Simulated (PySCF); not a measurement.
## C5H9N2O (charge +1): spin–spin coupling calculation

System: C5H9N2O, charge +1.
Method: WP04/6-31G* indirect spin-spin coupling, non-relativistic, IEF-PCM tetrahydrofuran (PySCF 2.14.0).

The geometry comes from this level: GFN2-xTB. It belongs to a series of runs on one base structure; here: solvent tetrahydrofuran; WP04/6-31G*; guess vsap. Figures and captions count atoms from 1; the log counts them from 0 in places.

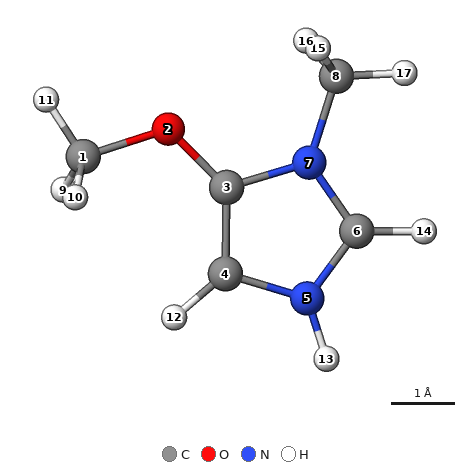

*The structure (ball-and-stick view, seen on its broad side; atoms are numbered from 1 in the order of the input).*

Bond lengths as drawn: C–C 1.37 Å, C–H 1.07 to 1.09 Å, C–N 1.33 to 1.44 Å, C–O 1.32 to 1.42 Å and H–N 1.01 Å.

**Input**
```
{"job": {"kind": "j", "xc": "WP04", "basis": "6-31G*", "solvent": "tetrahydrofuran", "scf": {"guess": "vsap"}}, "charge": 1, "multiplicity": 1}
C     -2.497282    -0.602468    -0.411590
O     -1.427617     0.304804    -0.160171
C     -0.214998    -0.202468    -0.053266
C      0.306246    -1.472090    -0.129388
N      1.653452    -1.347245     0.069407
C      1.955171    -0.069787     0.258512
N      0.835532     0.651121     0.189233
C      0.693836     2.075519     0.334836
H     -2.349571    -1.123855    -1.358951
H     -2.591761    -1.325174     0.400827
H     -3.393272     0.011210    -0.465551
H     -0.168852    -2.414236    -0.304518
H      2.309887    -2.116076     0.070834
H      2.935354     0.326742     0.438273
H      0.023160     2.294528     1.166351
H      0.258057     2.495118    -0.572383
H      1.665662     2.526386     0.517635
```

The first line tells a small driver script what to run in PySCF; the rest is the geometry in Å.

Run as:
```bash
OMP_NUM_THREADS=1 python <driver script> task.json out
```

**Log**
```
final grid: 137584 points
cycle   1  E = -387.5723496633  dE =  4.594e-01  |g| = 2.499e+00  |ddm| = 4.997e+00
cycle   2  E = -385.4886270175  dE =  2.084e+00  |g| = 3.973e+00  |ddm| = 5.790e+00
cycle   3  E = -389.0756600229  dE = -3.587e+00  |g| = 7.752e-01  |ddm| = 3.591e+00
cycle   4  E = -389.1505822148  dE = -7.492e-02  |g| = 5.398e-01  |ddm| = 1.008e+00
cycle   5  E = -389.2182110208  dE = -6.763e-02  |g| = 1.247e-01  |ddm| = 4.726e-01
cycle   6  E = -389.2216404728  dE = -3.429e-03  |g| = 1.814e-02  |ddm| = 1.045e-01
cycle   7  E = -389.2216935689  dE = -5.310e-05  |g| = 1.016e-02  |ddm| = 2.195e-02
cycle   8  E = -389.2217186201  dE = -2.505e-05  |g| = 1.468e-03  |ddm| = 9.900e-03
cycle   9  E = -389.2217191078  dE = -4.877e-07  |g| = 4.377e-04  |ddm| = 1.368e-03
cycle  10  E = -389.2217191481  dE = -4.033e-08  |g| = 1.356e-04  |ddm| = 4.043e-04
cycle  11  E = -389.2217191522  dE = -4.024e-09  |g| = 5.250e-05  |ddm| = 1.337e-04
cycle  12  E = -389.2217191527  dE = -5.704e-10  |g| = 1.550e-05  |ddm| = 4.721e-05
converged SCF energy = -389.2217191527

Indirect spin-spin couplings (Hz)
  i      j    bonds     total        FC       PSO       DSO        SD
  0 C    1 O    1      8.438     9.854    -1.284    -0.132         -
  0 C    2 C    2     -0.287    -0.085    -0.195    -0.007         -
  0 C    3 C    3      1.887     1.920    -0.064     0.031         -
  0 C    6 N    3     -1.370    -1.388     0.015     0.034    -0.030
  0 C    8 H    1    167.113   166.420    -0.057     0.750         -
  0 C    9 H    1    167.224   166.532    -0.058     0.750         -
  0 C   10 H    1    169.154   168.522    -0.072     0.704         -
  0 C   11 H    4      0.246     0.183    -0.116     0.179         -
  0 C   13 H    5      0.200     0.330     0.215    -0.345         -
  0 C   16 H    5     -0.163    -0.039     0.216    -0.340         -
  1 O    2 C    1      1.972    -1.645     3.815    -0.198         -
  1 O    3 C    2      1.752    -0.185     1.919     0.018         -
  1 O    4 N    3     -0.322    -0.099    -0.160    -0.021    -0.041
  1 O    5 C    3     -0.582    -0.952     0.315     0.055         -
  1 O    6 N    2      4.260     4.654    -0.606     0.009     0.203
  1 O    7 C    3     -0.681    -0.700     0.041    -0.023         -
  1 O    8 H    2     -0.748    -0.413    -0.427     0.093         -
  1 O    9 H    2     -0.759    -0.426    -0.426     0.093         -
  1 O   10 H    2    -11.638   -11.117    -0.549     0.028         -
  1 O   11 H    3      0.787     0.528     0.159     0.099         -
  1 O   12 H    4      0.293     0.119    -0.093     0.267         -
  1 O   13 H    4     -0.559    -0.765    -0.027     0.234         -
  1 O   14 H    4     -0.402    -0.338     0.082    -0.146         -
  1 O   15 H    4     -0.410    -0.347     0.083    -0.146         -
  1 O   16 H    4     -0.321    -0.403    -0.097     0.180         -
  2 C    3 C    1    107.059   113.262    -6.570     0.366         -
  2 C    4 N    2     -3.271    -3.178    -0.064    -0.023    -0.005
  2 C    5 C    2      1.676     1.443     0.196     0.037         -
  2 C    6 N    1    -25.352   -27.773     2.901    -0.169    -0.311
  2 C    7 C    2      0.023     0.253    -0.230    -0.001         -
  2 C    8 H    3      0.695     0.802    -0.201     0.095         -
  2 C    9 H    3      0.672     0.779    -0.200     0.093         -
  2 C   10 H    3     10.732    10.997     0.255    -0.520         -
  2 C   11 H    2      2.606     3.641    -0.793    -0.242         -
  2 C   12 H    3      6.104     6.351     0.403    -0.650         -
  2 C   13 H    3      5.908     6.145     0.318    -0.555         -
  2 C   14 H    3      1.401     1.539    -0.198     0.060         -
  2 C   15 H    3      1.408     1.546    -0.199     0.061         -
  2 C   16 H    3      4.640     4.875     0.207    -0.442         -
  3 C    4 N    1    -20.697   -23.205     2.652    -0.119    -0.025
  3 C    5 C    2      0.179     0.412    -0.219    -0.014         -
  3 C    6 N    2     -2.715    -3.057     0.109    -0.016     0.249
  3 C    7 C    3      1.280     1.339     0.043    -0.102         -
  3 C    8 H    4      0.619     0.549    -0.171     0.241         -
  3 C    9 H    4      0.617     0.548    -0.170     0.239         -
  3 C   10 H    4     -0.384    -0.184     0.128    -0.328         -
  3 C   11 H    1    214.666   213.753    -0.176     1.088         -
  3 C   12 H    2      2.512     3.520    -0.388    -0.621         -
  3 C   13 H    3      2.159     2.530     0.285    -0.656         -
  3 C   14 H    4     -0.916    -0.791     0.191    -0.317         -
  3 C   15 H    4     -0.915    -0.789     0.191    -0.316         -
  3 C   16 H    4     -0.318    -0.129     0.214    -0.403         -
  4 N    5 C    1    -24.534   -27.744     4.167    -0.119    -0.839
  4 N    6 N    2      0.898     0.745    -0.186     0.004     0.335
  4 N    7 C    3     -0.843    -0.927     0.048     0.043    -0.007
  4 N   11 H    2     -1.928    -2.338     0.295     0.131    -0.016
  4 N   12 H    1   -101.587   -99.763    -1.149    -0.430    -0.245
  4 N   13 H    2     -2.029    -2.676     0.451     0.175     0.021
  4 N   14 H    4     -0.207    -0.290    -0.077     0.146     0.015
  4 N   15 H    4     -0.206    -0.289    -0.077     0.146     0.015
  4 N   16 H    4      0.228     0.133    -0.047     0.130     0.013
  5 C    6 N    1    -25.706   -28.840     3.881    -0.140    -0.607
  5 C    7 C    2      2.125     2.413    -0.248    -0.040         -
  5 C    8 H    5     -0.240    -0.094     0.110    -0.256         -
  5 C    9 H    5     -0.240    -0.094     0.110    -0.256         -
  5 C   11 H    3      3.229     3.545     0.330    -0.645         -
  5 C   12 H    2      4.775     6.280    -0.823    -0.682         -
  5 C   13 H    1    232.314   231.581    -0.382     1.115         -
  5 C   14 H    3      4.223     4.432     0.149    -0.359         -
  5 C   15 H    3      4.234     4.443     0.150    -0.359         -
  5 C   16 H    3      3.576     3.738    -0.314     0.153         -
  6 N    7 C    1    -16.761   -16.210     0.078    -0.123    -0.507
  6 N   11 H    3     -2.830    -2.971    -0.089     0.219     0.012
  6 N   12 H    3     -2.070    -2.251    -0.120     0.294     0.007
  6 N   13 H    2     -2.955    -3.575     0.475     0.118     0.026
  6 N   14 H    2      2.211     2.266    -0.032    -0.026     0.002
  6 N   15 H    2      2.216     2.272    -0.032    -0.026     0.002
  6 N   16 H    2      1.372     1.413    -0.016    -0.011    -0.014
  7 C   11 H    4      0.231     0.413     0.255    -0.438         -
  7 C   12 H    4      0.474     0.667     0.296    -0.489         -
  7 C   13 H    3      1.229     1.291     0.009    -0.071         -
  7 C   14 H    1    166.715   165.701     0.249     0.766         -
  7 C   15 H    1    166.639   165.624     0.249     0.766         -
  7 C   16 H    1    164.738   163.697     0.302     0.739         -
  8 H    9 H    2    -14.516   -13.255     1.239    -2.500         -
  8 H   10 H    2    -17.775   -16.418     1.276    -2.633         -
  8 H   11 H    5      0.238    -0.231    -0.917     1.386         -
  8 H   12 H    6     -0.344    -0.021     0.529    -0.851         -
  8 H   13 H    6     -0.449    -0.001     0.695    -1.143         -
  8 H   14 H    6     -0.361     0.031     0.663    -1.055         -
  8 H   16 H    6     -0.402     0.038     0.710    -1.150         -
  9 H   10 H    2    -17.712   -16.352     1.280    -2.640         -
  9 H   11 H    5      0.234    -0.230    -0.911     1.376         -
  9 H   12 H    6     -0.344    -0.022     0.529    -0.852         -
  9 H   13 H    6     -0.449    -0.001     0.695    -1.143         -
  9 H   15 H    6     -0.360     0.031     0.662    -1.054         -
  9 H   16 H    6     -0.402     0.038     0.711    -1.151         -
 10 H   11 H    5     -0.437     0.074     0.644    -1.155         -
 10 H   12 H    6     -0.486     0.022     0.812    -1.321         -
 10 H   13 H    6     -0.299     0.169     0.748    -1.215         -
 10 H   16 H    6     -0.361     0.044     0.640    -1.045         -
 11 H   12 H    3      2.268     2.829     0.367    -0.928         -
 11 H   13 H    4      1.456     2.388     1.402    -2.334         -
 11 H   14 H    5     -0.384     0.153     0.827    -1.365         -
 11 H   15 H    5     -0.384     0.154     0.827    -1.364         -
 12 H   13 H    3      2.280     2.995     0.466    -1.181         -
 12 H   14 H    5     -0.878    -0.242     1.034    -1.670         -
 12 H   15 H    5     -0.879    -0.242     1.035    -1.671         -
 12 H   16 H    5     -0.581    -0.060     0.856    -1.377         -
 13 H   14 H    4     -1.792    -1.241     0.690    -1.241         -
 13 H   15 H    4     -1.789    -1.237     0.692    -1.244         -
 13 H   16 H    4      0.239    -0.212    -0.951     1.402         -
 14 H   15 H    2    -21.103   -19.998     1.179    -2.285         -
 14 H   16 H    2    -19.672   -18.394     1.269    -2.547         -
 15 H   16 H    2    -19.722   -18.445     1.266    -2.543         -
```

**Results in brief**

```tsv
quantity	value
outcome	converged
total energy	−389.221719 hartree
HOMO	−8.68 eV
LUMO	−3.30 eV
hardware	1 CPU thread, shared host
wall time	26 s
peak memory	0.83 GiB
```

**Notes**

Settings chosen away from the usual ones: solvent tetrahydrofuran; WP04/6-31G*; guess vsap.

Hardware used: one thread of Arm Neoverse V1. The machine was shared with other jobs.
